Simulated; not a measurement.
# Match the bands to the compounds

ScI₃ and YI₃ in single layers of one structure, both calculated with the PBE functional. They differ in one element alone, Sc and Y, which stand in one column of the periodic table. Each panel has its zero at its own valence-band top.

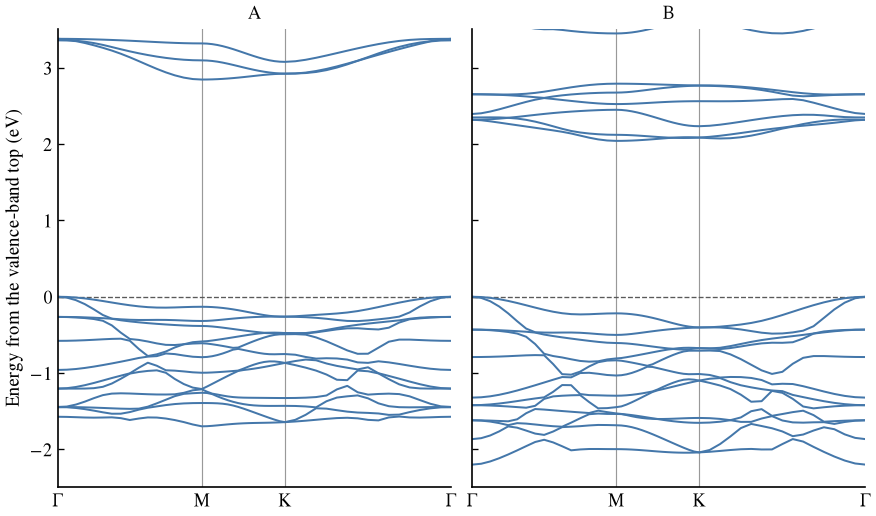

**Which panel shows which compound? The gap rises down the column in these runs.**

A is YI₃ and B is ScI₃.

```
compound  a (Å)  gap on the path (eV)      kind  valence top  conduction bottom
    ScI₃   7.15                  2.04  indirect            Γ                  M
     YI₃   7.47                  2.85  indirect            Γ                  M
```

Both gaps are indirect on this path. Spin–orbit coupling is left out, which matters most for the heaviest of them.

Wall times of the underlying runs (SCF, bands and DOS, PBE-D3(BJ), 8 atoms, k-mesh 6×6×1, cutoff 420 eV), on shared hosts:

| formula | hardware | wall time |
| --- | --- | --- |
| ScI3 | 4 threads of Intel Xeon Platinum 8375C at 2.90GHz (Ice Lake) | 37 s |
| YI3 | 4 threads of Arm Neoverse V2 | 52 s |
